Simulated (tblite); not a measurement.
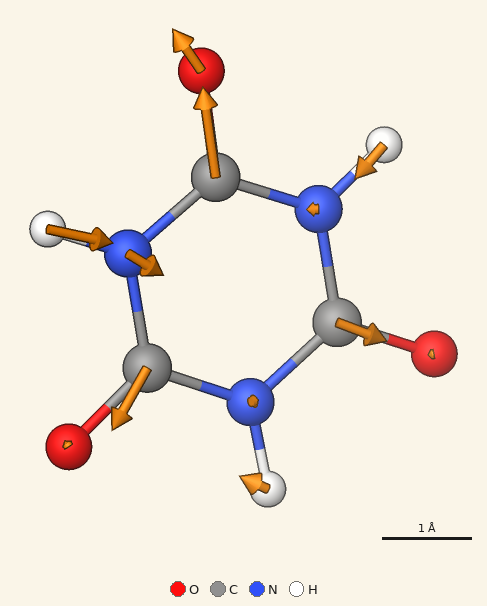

A relaxation of C3H3N3O3. The starting structure is drawn; orange arrows show the displacements, 10 times their true length. The two geometries are superimposed by the best rigid fit.

A ball-and-stick model, seen at a tilt.

Method: tblite 0.8.0, GFN2-xTB geometry optimisation, gas phase. 

Describe the change and its energy.

Answer. After 16 geometry steps the energy has fallen by 90.2 kJ/mol. The largest move after the best rigid fit is that of a C atom, 0.11 Å. By element the largest moves are C 0.11 Å, H 0.08 Å, O 0.06 Å, N 0.05 Å. Near-neighbour distances that change, for instance: C–O 1.280 → 1.198 Å, C–O 1.250 → 1.198 Å, H–N 1.054 → 1.013 Å, C–N 1.342 → 1.381 Å. Among the angles between lasting bonds that change: N–C–N 123.5° → 113.3°, C–N–C 116.5° → 126.7°, N–C–N 120.9° → 113.3°. Cost: 0.09 s on 1 thread of Arm Neoverse V1, with other jobs on the host.
